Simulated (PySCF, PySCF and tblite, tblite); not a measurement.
**C₅H₈ClF₃: a path driven as rotation about a bond, and NMR exchange**

Aim: the barrier and rate of rotation about a bond in C₅H₈ClF₃ (`C[C@@H](CCF)C(F)(F)Cl`), and what it does to NMR lines.

Programs: PySCF 2.14.0 with density-fitted response routines of our own, and tblite 0.8.0. All values are computed, except where a source is named. Atoms count from 0 throughout.

## Step 1: The starting structure

17 atoms, charge 0, multiplicity 1; geometry from: force field or distance geometry start.

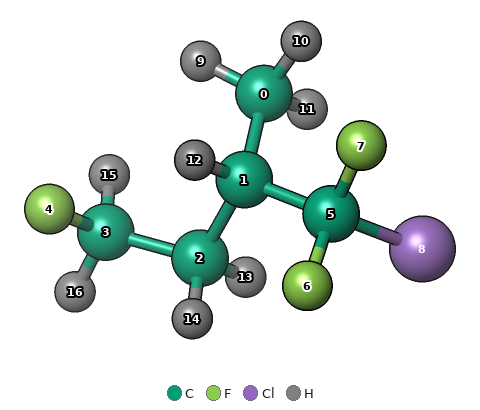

The starting geometry (carbon teal, fluorine green, chlorine purple, hydrogen grey), atoms numbered.

## Step 2: GFN2-xTB relaxation, start minimum

Job settings and geometry (Å):

```
{"job": {"xc": "GFN2-xTB", "basis": "xTB", "kind": "relax"}, "charge": 0, "multiplicity": 1}
C     -0.588400     1.432200     0.284200
C     -0.392200     0.086100    -0.411900
C      0.686200    -0.778500     0.318700
C      2.066900    -0.153300     0.276200
F      2.422600     0.060300    -0.999800
C     -1.715300    -0.681600    -0.567900
F     -1.487200    -1.814800    -1.280000
F     -2.563000     0.070300    -1.304700
Cl    -2.491000    -1.109200     0.969500
H      0.294800     2.057500     0.210000
H     -1.419200     1.988000    -0.186200
H     -0.833600     1.315700     1.350100
H     -0.029800     0.289800    -1.407900
H      0.397500    -0.955700     1.355600
H      0.728000    -1.743300    -0.178100
H      2.114300     0.789500     0.836700
H      2.802200    -0.841100     0.725600
```

Command:

```
$ OMP_NUM_THREADS=1 python ens_run.py task.json out
```

One launch serves the whole session.

Output:

```text
step      E/eV     max force
  0    -912.81760    1.219
  1    -912.88039    0.526
  2    -912.89383    0.262
  3    -912.90085    0.156
  4    -912.90333    0.116
  5    -912.90551    0.115
  6    -912.90703    0.119
  7    -912.90865    0.112
  8    -912.91004    0.104
  9    -912.91115    0.081
 10    -912.91195    0.064
 11    -912.91271    0.068
 12    -912.91349    0.075
 13    -912.91415    0.066
 14    -912.91453    0.046
 15    -912.91473    0.044
 16    -912.91489    0.036
 17    -912.91503    0.031
 18    -912.91511    0.025
 19    -912.91517    0.024
 20    -912.91522    0.026
 21    -912.91531    0.036
 22    -912.91541    0.032
 23    -912.91552    0.023
 24    -912.91559    0.020
 25    -912.91564    0.016
 26    -912.91568    0.016
 27    -912.91573    0.017
 28    -912.91577    0.017
 29    -912.91580    0.016
 30    -912.91583    0.014
 31    -912.91585    0.014
 32    -912.91588    0.013
 33    -912.91590    0.015
 34    -912.91593    0.017
 35    -912.91594    0.010
 36    -912.91596    0.010
 37    -912.91597    0.011
 38    -912.91599    0.013
 39    -912.91601    0.012
 40    -912.91603    0.010
 41    -912.91604    0.008
 42    -912.91606    0.011
 43    -912.91607    0.012
 44    -912.91609    0.009
 45    -912.91610    0.009
 46    -912.91611    0.008
 47    -912.91612    0.010
 48    -912.91613    0.008
 49    -912.91614    0.010
 50    -912.91615    0.011
 51    -912.91616    0.010
 52    -912.91617    0.009
 53    -912.91619    0.011
 54    -912.91621    0.013
 55    -912.91622    0.010
 56    -912.91623    0.006
 57    -912.91624    0.006
 58    -912.91625    0.006
 59    -912.91626    0.005
 60    -912.91626    0.004
 61    -912.91627    0.006
 62    -912.91627    0.005
 63    -912.91628    0.007
 64    -912.91628    0.007
 65    -912.91629    0.006
 66    -912.91630    0.007
 67    -912.91631    0.008
 68    -912.91632    0.011
 69    -912.91634    0.011
 70    -912.91637    0.012
 71    -912.91639    0.014
 72    -912.91642    0.011
 73    -912.91644    0.011
 74    -912.91646    0.009
 75    -912.91647    0.012
 76    -912.91648    0.010
 77    -912.91649    0.006
 78    -912.91650    0.005
 79    -912.91650    0.005
 80    -912.91651    0.005
 81    -912.91651    0.007
 82    -912.91652    0.007
 83    -912.91653    0.008
 84    -912.91654    0.007
 85    -912.91654    0.006
 86    -912.91655    0.005
 87    -912.91655    0.003
 88    -912.91656    0.003
 89    -912.91656    0.003
 90    -912.91656    0.004
 91    -912.91656    0.004
 92    -912.91656    0.003
 93    -912.91657    0.004
 94    -912.91657    0.005
 95    -912.91657    0.005
 96    -912.91658    0.005
 97    -912.91658    0.007
 98    -912.91659    0.010
 99    -912.91660    0.008
100    -912.91661    0.005
101    -912.91661    0.003
102    -912.91661    0.003
```

The energy fell by 0.099 eV, and the atoms moved 0.07 Å (root mean square).

## Step 3: Relaxed scan, rotation

Job settings and geometry (Å):

```
{"job": {"xc": "GFN2-xTB", "basis": "xTB", "coordinate": [["t", [0, 1, 5, 6], 0.1111111111111111], ["t", [0, 1, 5, 7], 0.1111111111111111], ["t", [0, 1, 5, 8], 0.1111111111111111], ["t", [2, 1, 5, 6], 0.1111111111111111], ["t", [2, 1, 5, 7], 0.1111111111111111], ["t", [2, 1, 5, 8], 0.1111111111111111], ["t", [12, 1, 5, 6], 0.1111111111111111], ["t", [12, 1, 5, 7], 0.1111111111111111], ["t", [12, 1, 5, 8], 0.1111111111111111]], "kind": "drive"}, "charge": 0, "multiplicity": 1}
C     -0.632127     1.435707     0.312085
C     -0.358205     0.117134    -0.406027
C      0.666049    -0.765747     0.318342
C      2.071088    -0.181556     0.267043
F      2.486242    -0.047692    -1.035338
C     -1.661278    -0.653780    -0.584108
F     -1.476740    -1.790109    -1.284405
F     -2.562525     0.056667    -1.288339
Cl    -2.419527    -1.099193     0.972876
H      0.253242     2.063710     0.295939
H     -1.436069     1.973793    -0.184091
H     -0.919291     1.255269     1.345074
H      0.006833     0.319047    -1.420558
H      0.380624    -0.889348     1.363435
H      0.685122    -1.749143    -0.155963
H      2.122570     0.814556     0.715610
H      2.786994    -0.847285     0.758515
```

Output:

```text
point  coordinate     E/eV
  0      5.400     -912.88529
  1     -9.500     -912.81568
  2    -24.700     -912.75077
  3    -40.100     -912.72036
  4    -55.500     -912.74062
  5    -70.700     -912.79564
  6    -85.600     -912.85775
  7   -100.200     -912.88876
```

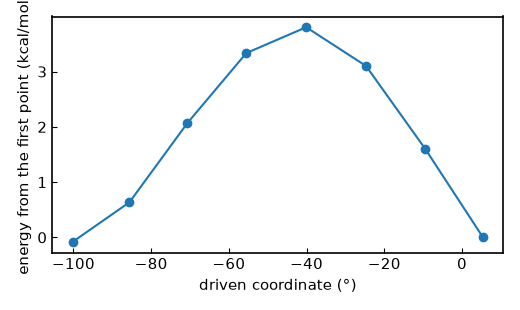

Energy along the scan.

## Step 4: Nudged elastic band, leg 1

The job, as its differences from that of step 3:

```diff
@@ -1,2 +1,2 @@
-{"job": {"xc": "GFN2-xTB", "basis": "xTB", "coordinate": [["t", [0, 1, 5, 6], 0.1111111111111111], ["t", [0, 1, 5, 7], 0.1111111111111111], ["t", [0, 1, 5, 8], 0.1111111111111111], ["t", [2, 1, 5, 6], 0.1111111111111111], ["t", [2, 1, 5, 7], 0.1111111111111111], ["t", [2, 1, 5, 8], 0.1111111111111111], ["t", [12, 1, 5, 6], 0.1111111111111111], ["t", [12, 1, 5, 7], 0.1111111111111111], ["t", [12, 1, 5, 8], 0.1111111111111111]], "kind": "drive"}, "charge": 0, "multiplicity": 1}
+{"job": {"xc": "GFN2-xTB", "basis": "xTB", "kind": "neb"}, "charge": 0, "multiplicity": 1}
 C     -0.632127     1.435707     0.312085
```

Output:

```text
image   E - E0 / eV
  0       0.0000
  1       0.0729
  2       0.1680
  3       0.1934
  4       0.1277
  5       0.0463
  6       0.0247
```

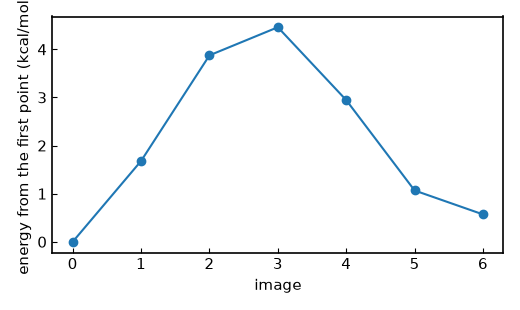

Energy along the band.

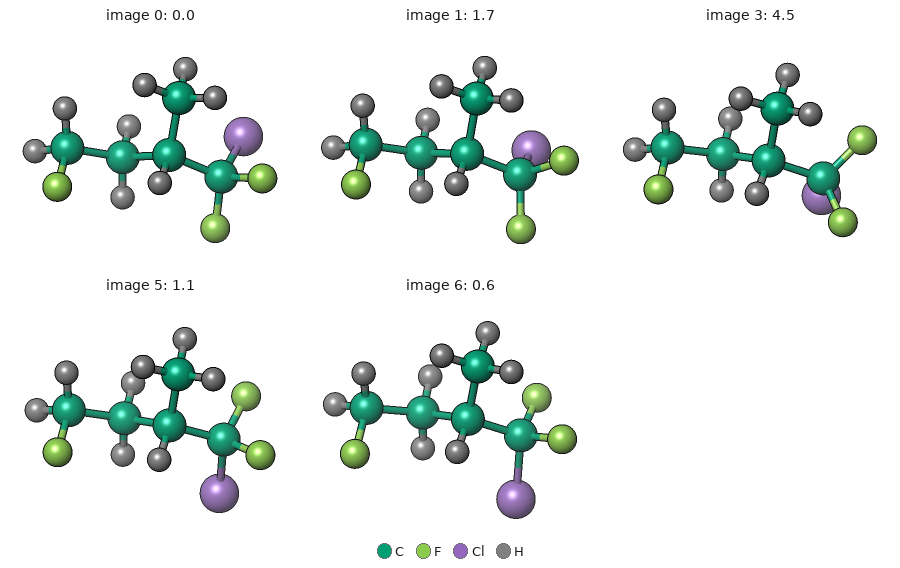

Images along the band, with energies in kcal/mol.

## Step 5: Saddle search, leg 1

Job settings and geometry (Å):

```
{"job": {"xc": "GFN2-xTB", "basis": "xTB", "kind": "saddle"}, "charge": 0, "multiplicity": 1}
C     -0.557359     1.481740     0.030331
C     -0.348224     0.029624    -0.401635
C      0.631529    -0.712385     0.517938
C      2.047463    -0.160187     0.398870
F      2.445055    -0.151367    -0.916065
C     -1.718958    -0.664516    -0.523908
F     -2.041992    -0.834180    -1.823180
F     -2.719331     0.078064    -0.014329
Cl    -1.846844    -2.270332     0.256940
H      0.380020     2.027570    -0.015426
H     -1.264714     1.979809    -0.627739
H     -0.943279     1.518496     1.046584
H      0.074368     0.009247    -1.412940
H      0.316228    -0.637023     1.558973
H      0.657165    -1.764358     0.232639
H      2.133461     0.869211     0.757804
H      2.755410    -0.799413     0.935141
```

Output:

```text
step      E/eV     max force
  0    -912.72323   0.0457
  1    -912.72276   0.0899
  2    -912.72399   0.0372
  3    -912.72330   0.0427
  4    -912.72210   0.1072
  5    -912.72301   0.0286
  6    -912.72253   0.0126
  7    -912.72243   0.0142
  8    -912.72244   0.0000
lowest wavenumbers (cm-1): -58.2 39.4 104.0 184.3 217.5 253.1
```

Point group C1; 1 imaginary mode, 58i cm⁻¹, carried by C0, F7, F6, Cl8. Steps downhill from it reached both ends.

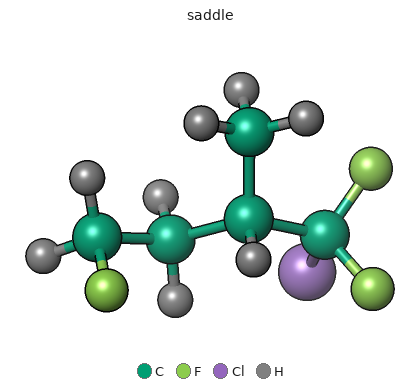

The saddle point.

## Step 6: Shieldings, start: PBE0/pcSseg-1

Job settings and geometry (Å):

```
{"job": {"kind": "nmr", "xc": "PBE0", "basis": "pcSseg-1", "pop": false}, "charge": 0, "multiplicity": 1}
C     -0.632127     1.435707     0.312085
C     -0.358205     0.117134    -0.406027
C      0.666049    -0.765747     0.318342
C      2.071088    -0.181556     0.267043
F      2.486242    -0.047692    -1.035338
C     -1.661278    -0.653780    -0.584108
F     -1.476740    -1.790109    -1.284405
F     -2.562525     0.056667    -1.288339
Cl    -2.419527    -1.099193     0.972876
H      0.253242     2.063710     0.295939
H     -1.436069     1.973793    -0.184091
H     -0.919291     1.255269     1.345074
H      0.006833     0.319047    -1.420558
H      0.380624    -0.889348     1.363435
H      0.685122    -1.749143    -0.155963
H      2.122570     0.814556     0.715610
H      2.786994    -0.847285     0.758515
```

Output:

```text
coarse grid: 15272 points
cycle   1  E = -954.1308868525  dE =  1.116e+00  |g| = 8.937e-01  |ddm| = 3.501e+00
cycle   2  E = -953.9719291089  dE =  1.590e-01  |g| = 1.361e+00  |ddm| = 1.321e+00
cycle   3  E = -954.2759246999  dE = -3.040e-01  |g| = 8.167e-02  |ddm| = 8.276e-01
cycle   4  E = -954.2769750162  dE = -1.050e-03  |g| = 4.731e-02  |ddm| = 1.021e-01
cycle   5  E = -954.2774557627  dE = -4.807e-04  |g| = 7.425e-03  |ddm| = 4.133e-02
cycle   6  E = -954.2774650179  dE = -9.255e-06  |g| = 2.598e-03  |ddm| = 7.612e-03
final grid: 145576 points
cycle   7  E = -954.3511683023  dE = -7.375e-05  |g| = 8.656e-03  |ddm| = 3.560e-02
cycle   8  E = -954.3511588068  dE =  9.495e-06  |g| = 1.139e-02  |ddm| = 1.475e-02
cycle   9  E = -954.3511837097  dE = -2.490e-05  |g| = 1.238e-03  |ddm| = 8.320e-03
cycle  10  E = -954.3511839323  dE = -2.227e-07  |g| = 3.324e-04  |ddm| = 1.125e-03
cycle  11  E = -954.3511839527  dE = -2.040e-08  |g| = 7.649e-05  |ddm| = 2.732e-04
cycle  12  E = -954.3511839539  dE = -1.215e-09  |g| = 2.236e-05  |ddm| = 8.723e-05
cycle  13  E = -954.3511839540  dE = -9.504e-11  |g| = 5.792e-06  |ddm| = 2.334e-05
converged SCF energy = -954.3511839540

GIAO shielding tensors (ppm)
atom      isotropic    diamagn.    paramagn.     s11        s22        s33       span
  0 C      172.812     247.229     -74.417    157.677    171.903    188.857     31.180
  1 C      143.677     249.800    -106.123    127.896    138.362    164.774     36.879
  2 C      150.584     249.488     -98.904    137.006    154.449    160.297     23.291
  3 C      105.101     239.893    -134.792     66.361     85.971    162.972     96.611
  4 F      425.411     473.814     -48.403    378.382    432.317    465.534     87.152
  5 C       40.150     243.964    -203.814     34.085     36.507     49.857     15.771
  6 F      239.820     473.071    -233.252    153.482    240.111    325.865    172.383
  7 F      237.850     471.648    -233.798    152.660    238.589    322.301    169.640
  8 Cl     654.287    1146.458    -492.172    387.883    543.194   1031.783    643.901
  9 H       30.345      30.226       0.119     24.916     28.849     37.269     12.353
 10 H       30.226      29.394       0.832     25.007     28.703     36.968     11.960
 11 H       30.864      29.825       1.039     26.525     30.231     35.835      9.310
 12 H       29.068      31.801      -2.733     25.658     28.383     33.165      7.507
 13 H       30.545      30.940      -0.395     25.872     31.334     34.429      8.557
 14 H       29.295      30.704      -1.410     23.937     29.821     34.126     10.189
 15 H       26.980      28.829      -1.849     22.789     27.785     30.366      7.577
 16 H       26.787      27.075      -0.288     21.841     26.893     31.627      9.786
```

It took 28 s on 1 thread of Arm Neoverse V2, shared host; peak memory 0.9 GiB.

Key values: HOMO -9.40 eV, LUMO 0.56 eV; dipole 2.59 D.

(Continued in part 2 of 2.)
